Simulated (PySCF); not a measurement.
## What a change does: excited-state calculation on C2H9GeNOSi

System: C2H9GeNOSi, SMILES CC(=O)[SiH2][NH][GeH3].
Method of run A: TDDFT HF/def2-SVPD, vertical, gas phase, core orbitals frozen in the response (PySCF 2.14.0).

The geometry comes from this level: PBE0-D3(BJ)/def2-SVP. Text and figures count atoms from 1; the logs count them from 0 in places.

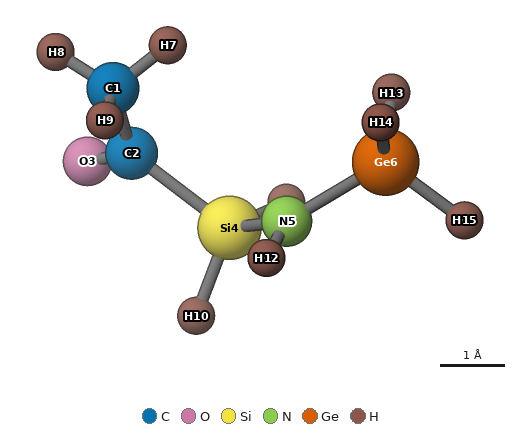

The structure (ball-and-stick view, seen at a tilt; atoms are numbered from 1 in the order of the input). Sticks mark near contacts.

**The input, run A**
```
{"job": {"kind": "uv", "xc": "HF", "basis": "def2-SVPD", "ip": true}, "charge": 0, "multiplicity": 1}
C     -2.519558    -0.614545     0.369362
C     -2.239066    -0.054596    -0.998825
O     -3.100967     0.450849    -1.685744
Si    -0.452656    -0.076733    -1.750328
N      0.736672    -0.923852    -0.811830
Ge     1.984503    -0.217635     0.341996
H     -1.892565    -0.102719     1.118454
H     -3.582931    -0.497810     0.622137
H     -2.232488    -1.678395     0.405739
H     -0.590850    -0.683509    -3.107990
H     -0.045176     1.356144    -1.857785
H      0.816971    -1.924910    -0.964142
H      1.464069     1.167869     0.757601
H      2.104991    -1.145117     1.566415
H      3.368316    -0.079500    -0.326215
```

The first line tells a small driver script what to run in PySCF; the rest is the geometry in Å.

Hardware: 1 CPU thread, shared host.

**Output (run A)**
```
final grid: 117928 points
cycle   1  E = -2573.9498541996  dE = -1.261e-01  |g| = 7.615e-01  |ddm| = 4.671e+00
cycle   2  E = -2574.0371061354  dE = -8.725e-02  |g| = 6.099e-01  |ddm| = 1.583e+00
cycle   3  E = -2574.1064638525  dE = -6.936e-02  |g| = 7.914e-02  |ddm| = 6.863e-01
cycle   4  E = -2574.1093766050  dE = -2.913e-03  |g| = 2.986e-02  |ddm| = 2.591e-01
cycle   5  E = -2574.1096685036  dE = -2.919e-04  |g| = 1.038e-02  |ddm| = 7.002e-02
cycle   6  E = -2574.1097360077  dE = -6.750e-05  |g| = 4.964e-03  |ddm| = 3.304e-02
cycle   7  E = -2574.1097531514  dE = -1.714e-05  |g| = 1.760e-03  |ddm| = 1.735e-02
cycle   8  E = -2574.1097550095  dE = -1.858e-06  |g| = 5.420e-04  |ddm| = 4.794e-03
cycle   9  E = -2574.1097552022  dE = -1.927e-07  |g| = 1.313e-04  |ddm| = 1.740e-03
cycle  10  E = -2574.1097552109  dE = -8.704e-09  |g| = 4.455e-05  |ddm| = 4.174e-04
cycle  11  E = -2574.1097552119  dE = -9.577e-10  |g| = 9.212e-06  |ddm| = 1.516e-04
converged SCF energy = -2574.1097552119

Static polarisability (au): isotropic 85.049, principal 72.808 83.715 98.623

Singlet excitations
state   eV       nm        f      main configurations
  1   3.9175    316.5   0.00113   H->L+2 0.56, H-1->L+2 0.11
  2   7.1340    173.8   0.00422   H->L 0.33, H->L+1 0.24, H-1->L 0.10
  3   8.0671    153.7   0.03153   H->L+3 0.38, H->L 0.17, H->L+5 0.10
  4   8.1634    151.9   0.01759   H-1->L+2 0.13, H->L+2 0.12, H->L+1 0.11
  5   8.3218    149.0   0.05825   H->L+9 0.15, H-1->L 0.12, H-1->L+1 0.09
  6   8.4888    146.1   0.04704   H-1->L 0.15, H->L+1 0.14, H->L 0.11
  7   8.7615    141.5   0.16307   H->L+5 0.35, H->L+3 0.15, H-1->L+5 0.13
  8   8.8490    140.1   0.03032   H->L+6 0.22, H->L+4 0.13
  9   9.0399    137.2   0.11752   H-2->L+2 0.23, H-5->L+2 0.13
 10   9.2979    133.3   0.04427   H->L+4 0.45

Triplet excitations (Tamm-Dancoff, eV): 3.2072 5.1133 6.6248 7.4758
Vertical ionisation energy (delta-SCF) = 7.8485 eV
```

The input of run B differs as follows (lines with − go, lines with + come):
```diff
-"xc": "HF"
+"xc": "LDA"
```

Predict how the results change.

The total energies belong to different methods, so their difference says nothing on which is more stable or more accurate. The HOMO goes from −10.03 to −5.31 eV. The LUMO goes from 1.94 to −2.48 eV. The dipole moment goes from 4.08 to 3.57 D. The lowest excitation goes from 3.92 to 3.11 eV. The strongest computed line goes from 8.76 to 5.37 eV (the strongest in each run, whichever transition that is). The method changes from HF to LDA. Exact exchange removes part of the self-interaction error of semilocal functionals, which pushes filled and empty levels apart. The SCF takes 15 iterations against 11.

**Output (run B)**
```
coarse grid: 56736 points
cycle   1  E = -2571.3679708587  dE = -1.835e-01  |g| = 1.049e+00  |ddm| = 5.158e+00
cycle   2  E = -2569.3937469720  dE =  1.974e+00  |g| = 2.900e+00  |ddm| = 9.685e+00
cycle   3  E = -2571.4562548762  dE = -2.063e+00  |g| = 7.267e-01  |ddm| = 9.559e+00
cycle   4  E = -2571.5581632977  dE = -1.019e-01  |g| = 1.968e-01  |ddm| = 8.029e-01
cycle   5  E = -2571.5612451294  dE = -3.082e-03  |g| = 1.597e-01  |ddm| = 3.980e-01
cycle   6  E = -2571.5667860200  dE = -5.541e-03  |g| = 2.695e-02  |ddm| = 1.739e-01
cycle   7  E = -2571.5669714166  dE = -1.854e-04  |g| = 9.933e-03  |ddm| = 4.883e-02
cycle   8  E = -2571.5669926325  dE = -2.122e-05  |g| = 2.896e-03  |ddm| = 1.241e-02
cycle   9  E = -2571.5669947952  dE = -2.163e-06  |g| = 8.224e-04  |ddm| = 5.493e-03
final grid: 117928 points
cycle  10  E = -2571.5669869061  dE =  6.962e-07  |g| = 2.157e-03  |ddm| = 8.159e-03
cycle  11  E = -2571.5669794072  dE =  7.499e-06  |g| = 6.486e-03  |ddm| = 6.773e-03
cycle  12  E = -2571.5669877752  dE = -8.368e-06  |g| = 6.149e-04  |ddm| = 5.088e-03
cycle  13  E = -2571.5669878672  dE = -9.198e-08  |g| = 1.015e-04  |ddm| = 8.126e-04
cycle  14  E = -2571.5669878694  dE = -2.256e-09  |g| = 2.111e-05  |ddm| = 1.266e-04
cycle  15  E = -2571.5669878695  dE = -1.128e-10  |g| = 2.377e-06  |ddm| = 2.554e-05
converged SCF energy = -2571.5669878695

Static polarisability (au): isotropic 101.010, principal 81.891 100.561 120.579

Singlet excitations
state   eV       nm        f      main configurations
  1   3.1094    398.7   0.00090   H->L 0.99
  2   4.1652    297.7   0.00929   H->L+1 0.97
  3   4.2565    291.3   0.00069   H-1->L 0.98
  4   4.7355    261.8   0.01842   H->L+2 0.99
  5   5.3743    230.7   0.02444   H->L+3 0.86, H->L+5 0.09
  6   5.4332    228.2   0.01546   H->L+4 0.88, H->L+5 0.12
  7   5.4726    226.6   0.00872   H->L+5 0.77, H->L+3 0.11, H->L+4 0.09
  8   5.5480    223.5   0.00466   H-1->L+1 0.96
  9   5.8888    210.5   0.00969   H->L+6 0.66, H-2->L 0.26
 10   5.9115    209.7   0.00376   H-2->L 0.45, H->L+6 0.32, H-3->L 0.16

Triplet excitations (Tamm-Dancoff, eV): 2.6049 4.0179 4.1408 4.6684
Vertical ionisation energy (delta-SCF) = 8.1311 eV
Vertical electron affinity (delta-SCF) = -0.4500 eV
```

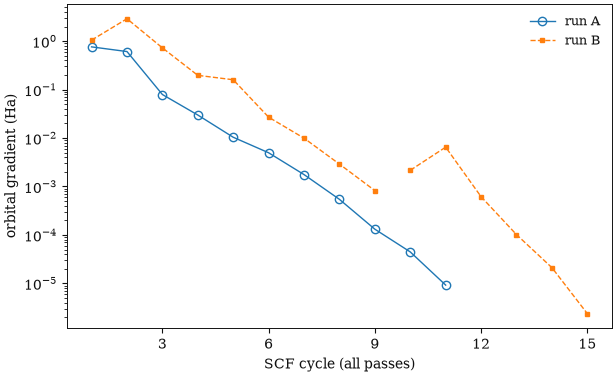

Convergence of the two runs: orbital gradient against the SCF cycle. A break in a curve parts two SCF passes (coarse and final grid). Run A takes 11 cycles in all, and run B takes 15.

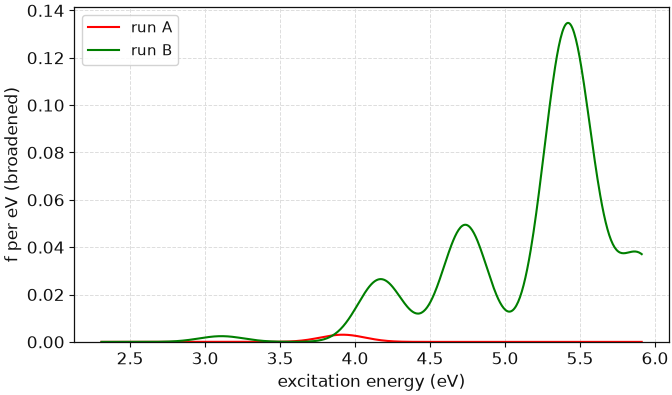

Absorption of the two runs from their computed states, each broadened by a Gaussian of 0.35 eV full width; the range ends where the shorter list of states ends.

**The two runs side by side**

| quantity | run A | run B |
| --- | --- | --- |
| outcome | converged | converged |
| total energy (hartree) | −2574.109755 | −2571.566988 |
| HOMO (eV) | −10.03 | −5.31 |
| LUMO (eV) | 1.94 | −2.48 |
| dipole moment (D) | 4.08 | 3.57 |
| lowest excitation (eV) | 3.92 | 3.11 |
| SCF iterations | 11 | 15 |
| strongest computed line (eV) | 8.76 | 5.37 |
| basis functions | 217 | 217 |
| wall time (shared host) | 34 s | 1.7 min |

For both runs: Spin–orbit coupling is left out, which matters for the heavy atoms.
